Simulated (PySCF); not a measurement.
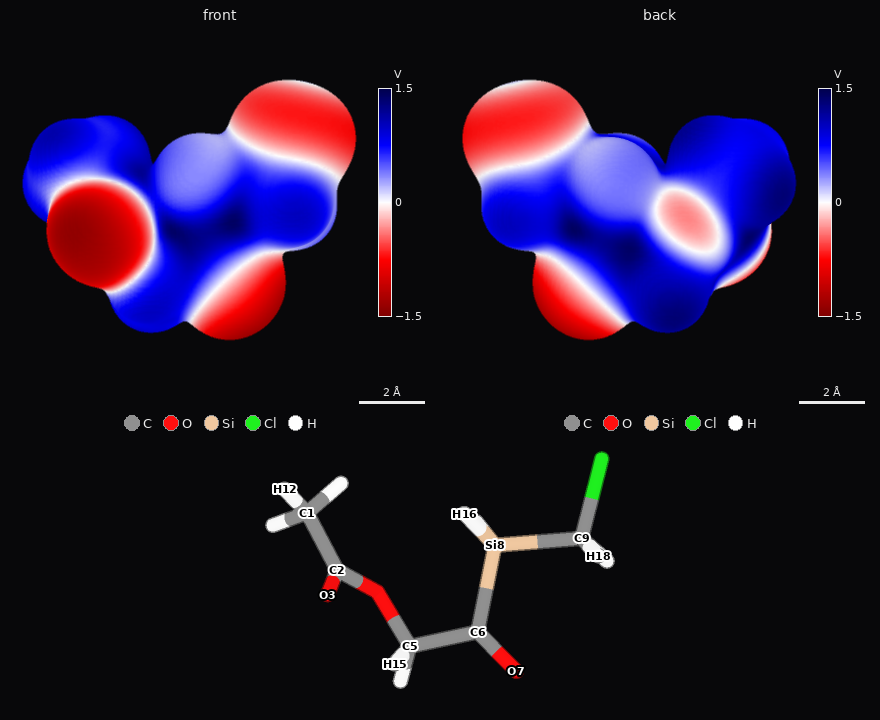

Figure. C5H9ClO3Si (SMILES CC(=O)OCC(=O)[SiH2]CCl). The molecular electrostatic potential painted on the density surface at 0.002 e/bohr³, seen from the front and from behind; the colour scale runs from red (negative) to blue (positive). The bare structure is drawn below in the same view.

Geometry: GFN2-xTB.

Method: PBE0/pcSseg-1, SCF density, gas phase, non-relativistic (PySCF 2.14.0).

Input file:

```
{"job": {"kind": "nmr", "xc": "PBE0", "basis": "pcSseg-1"}, "charge": 0, "multiplicity": 1}
C      2.761919    -1.235300    -0.030598
C      2.164616     0.127418     0.159110
O      2.459510     0.914972     1.013371
O      1.232867     0.371966    -0.787625
C      0.569896     1.625497    -0.753478
C     -0.902953     1.391761    -0.510256
O     -1.720925     2.272995    -0.598620
Si    -1.316486    -0.436597    -0.065646
C     -3.188035    -0.461506     0.289572
Cl    -3.660482    -2.128075     0.721406
H      1.979036    -1.951848    -0.260184
H      3.303461    -1.526687     0.863823
H      3.453249    -1.201015    -0.870091
H      0.733168     2.139239    -1.705342
H      0.982594     2.239263     0.057841
H     -0.583721    -0.829575     1.137917
H     -1.012328    -1.295844    -1.208938
H     -3.474799     0.171689     1.126770
H     -3.790392    -0.179102    -0.571330
```

Run with:

```sh
OMP_NUM_THREADS=1 python probes_run.py task.json out
```

Q: Where is the surface potential most negative and most positive?

A: The most negative region (about −1.4 V) lies over O3, the most positive (about +1.4 V) over the C, H and Si atoms. Cl10 shows a σ-hole: about +0.1 V at the tip opposite its bond, against about −0.5 V on its flanks. O3 is a likely acceptor of a hydrogen bond.

Q: How polar is the molecule by this calculation?

A: Its dipole moment is 2.83 D.

Timing: the PBE0/pcSseg-1 NMR shielding run behind this (19 atoms in its input) took 90 s of wall time on one thread of Arm Neoverse V1, with a peak memory of 1.1 GiB. The host was shared, so the time is rough.
